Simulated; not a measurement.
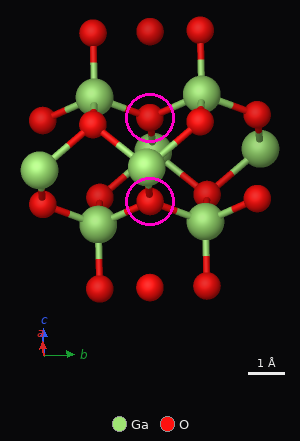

Perfect Ga$_{2}$O$_{3}$. Style: ball-and-stick. Shown: the atoms within 4.6 Å of one point, in a slice 5.0 Å thick across the line of sight, from a free direction.

The calculation used an electronic-structure code, DFT, PBEsol, PAW, plane waves. Settings: plane-wave cutoff 420 eV; k-point mesh 1 × 1 × 1; mesh shifted by (0.25, 0.25, 0.25); no spin polarisation. Fermi-Dirac smearing of 0.01 eV. A uniform background neutralises the charged cell. The axes drawn are those of the host's conventional cell.

Two oxygen atoms are replaced by bismuth, the two sites 2.8 Å apart at the ringed places, in charge state −2. The supercell has 120 sites, and the atoms are relaxed at the host's cell.

> Predict the relaxed surroundings of the defect.

One site: in the host the O atom has 3 Ga at 1.85 to 1.94 Å; the Bi atom ends with 3 Ga at 2.45 to 2.58 Å, 2 O at 2.75 to 2.76 Å, 1 Bi at 2.82 Å. The other site: in the host the O atom has 3 Ga at 1.85 to 1.94 Å; the Bi atom ends with 3 Ga at 2.45 to 2.58 Å, 2 O at 2.75 to 2.76 Å, 1 Bi at 2.82 Å. Of the host's atoms, a gallium atom moves furthest from its site, by 1.35 Å. The Bi atom itself moves 0.50 Å from where it was put. The Bi atom itself moves 0.50 Å from where it was put.

The relaxed defect, seen from the same direction:

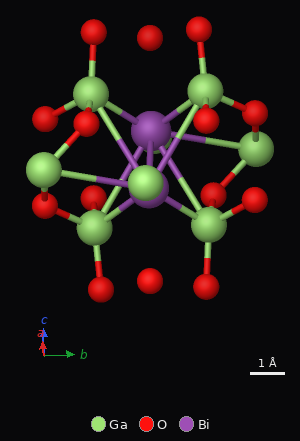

Limits of the set-up: the cell is charged, on a uniform background, and energies carry no finite-size correction.

Cost: the PBEsol relaxation behind this (120 atoms in its input) needed 32 s of wall time on one NVIDIA GB300 GPU, with 8 threads of Arm Neoverse V2. Launch command: `dft run in.yaml --threads 8 --pin off --max-ram 118750MiB --runs-dir r --events-out ev --progress --plain --backend cuda --devices 0,`. The machine was shared, and the program was a development build.
